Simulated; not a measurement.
# Sr_B in BN: formation energy and charge states

Sr on a B site (Sr_B) in BN (P6₃mc), in a supercell of 128 atoms, by r²SCAN. Formation energies are given with chemical potentials of the pure elements. For B that is the B-rich limit. Other conditions shift all charge states alike, by an amount that depends on the compounds of Sr too. Each straight piece belongs to one charge state, whose charge is the slope; dots mark the transition levels.

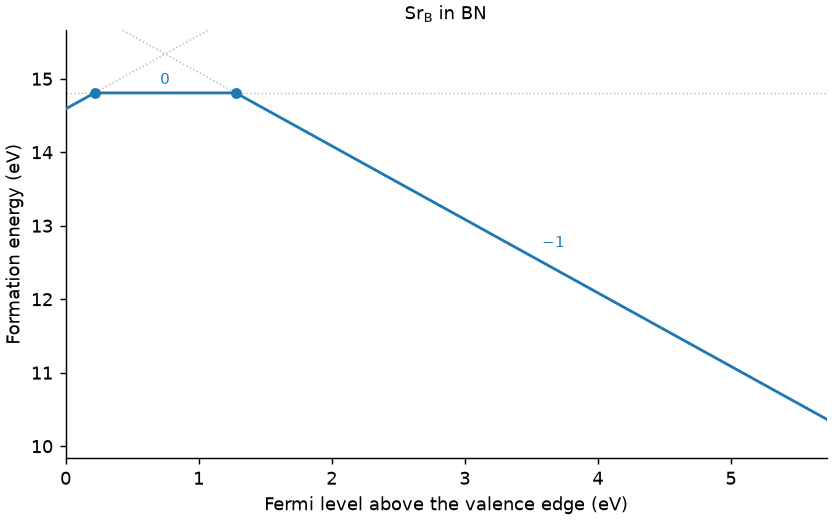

As the Fermi level rises through the gap, the lowest state goes +1 → 0 → −1. The transition levels are ε(+1/0) = 0.22 eV and ε(0/−1) = 1.28 eV, counted from the valence edge.

Charge states from +1 to −1 were run. The corrections for finite cell size reach 0.63 eV. The gap is 5.72 eV in r²SCAN, as a rule still less than the measured one. Sr is taken from the pure element. If one of its compounds is more stable under these conditions, the defect costs more, by the same amount in every charge state.

Unless a measurement is named, the values are calculated.

Measured cost of this study's runs, whether or not they are used above, all on 4 threads of Arm Neoverse V1, shared host:

| run | level | formula | atoms | charge | k-mesh | cutoff | runs | wall time |
| --- | --- | --- | --- | --- | --- | --- | --- | --- |
| relaxation of atoms | r2SCAN | SrB63N64 | 128 | -1 | 1×1×1 | 500 eV | 1 | 3.9 min |
| relaxation of atoms | r2SCAN, spin-polarised | SrB63N64 | 128 | 0 | 1×1×1 | 500 eV | 1 | 12 min |
| relaxation of atoms | r2SCAN | SrB63N64 | 128 | +1 | 1×1×1 | 500 eV | 1 | 7.6 min |
| relaxation of atoms | r2SCAN, spin-polarised | SrB63N64 | 128 | +1 | 1×1×1 | 500 eV | 1 | 18 min |
| relaxation of atoms | r2SCAN | BN | 16 | 0 | 2×2×2 | 500 eV | 1 | 4.2 s |
| SCF and bands | r2SCAN | BN | 4 | 0 | 12×12×7 | 500 eV | 2 | 4.9 to 5 s each |
| SCF, from a saved state | r2SCAN | SrB63N64 | 128 | -1 | 2×2×2 | 500 eV | 1 | 3.9 min |
| SCF, from a saved state | r2SCAN, spin-polarised | SrB63N64 | 128 | 0 | 2×2×2 | 500 eV | 3 | 8.9 to 11 min each |
| SCF and fields at the nuclei, from a saved state | r2SCAN, spin-polarised | SrB63N64 | 128 | 0 | 2×2×2 | 500 eV | 1 | 8.2 min |
| SCF, from a saved state | r2SCAN | SrB63N64 | 128 | +1 | 2×2×2 | 500 eV | 1 | 4 min |
| SCF and fields at the nuclei, from a saved state | r2SCAN, spin-polarised | SrB63N64 | 128 | +1 | 2×2×2 | 500 eV | 1 | 13 min |
| SCF | r2SCAN | BN | 16 | 0 | 4×4×4 | 500 eV | 1 | 5.6 s |
| place-levels (post-processing) | r2SCAN | SrB63N64 | 128 | 0 | – | – | 1 | 0.68 s |

Each time is that of one step. Some steps read the files of earlier runs, which need not all be listed here.
